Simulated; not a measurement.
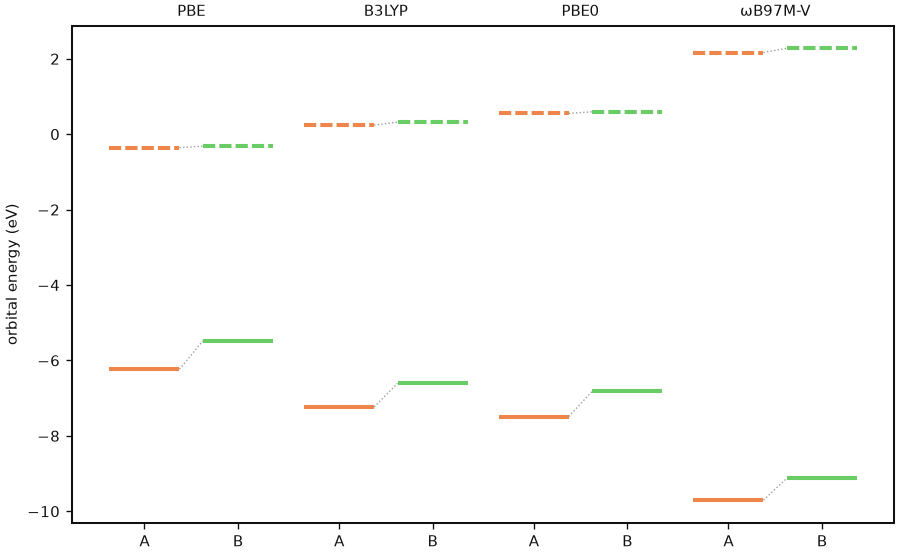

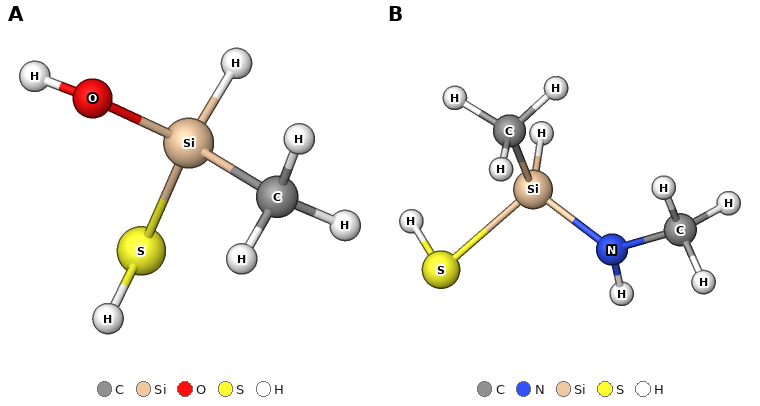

One change: A, CH₆OSSi (SMILES C[Si@H](O)S), becomes B, C₂H₉NSSi (SMILES CN[Si@H](C)S). OH on Si is replaced by CH₄N (bound through N). HOMO (solid) and LUMO (dashed) computed in def2-TZVPP at PBE0-D4/def2-TZVP geometries, both minima by their frequencies, gas phase. Empty levels above zero depend strongly on the basis.

> What does the change do to HOMO and LUMO?

PBE: the HOMO rises by 0.76 eV, the LUMO rises by 0.04 eV, and the separation goes from 5.88 to 5.16 eV. B3LYP: the HOMO rises by 0.63 eV, the LUMO rises by 0.08 eV, and the separation goes from 7.48 to 6.93 eV. PBE0: the HOMO rises by 0.67 eV, the LUMO rises by 0.04 eV, and the separation goes from 8.04 to 7.41 eV. ωB97M-V: the HOMO rises by 0.58 eV, the LUMO rises by 0.11 eV, and the separation goes from 11.87 to 11.40 eV.

> Do the functionals agree on the effect?

They agree on the direction for both levels; the HOMO shift lies between 0.58 and 0.76 eV and the LUMO shift between 0.04 and 0.11 eV, while the separations themselves differ by up to 6.2 eV between functionals.

Note: one conformer of each flexible molecule.
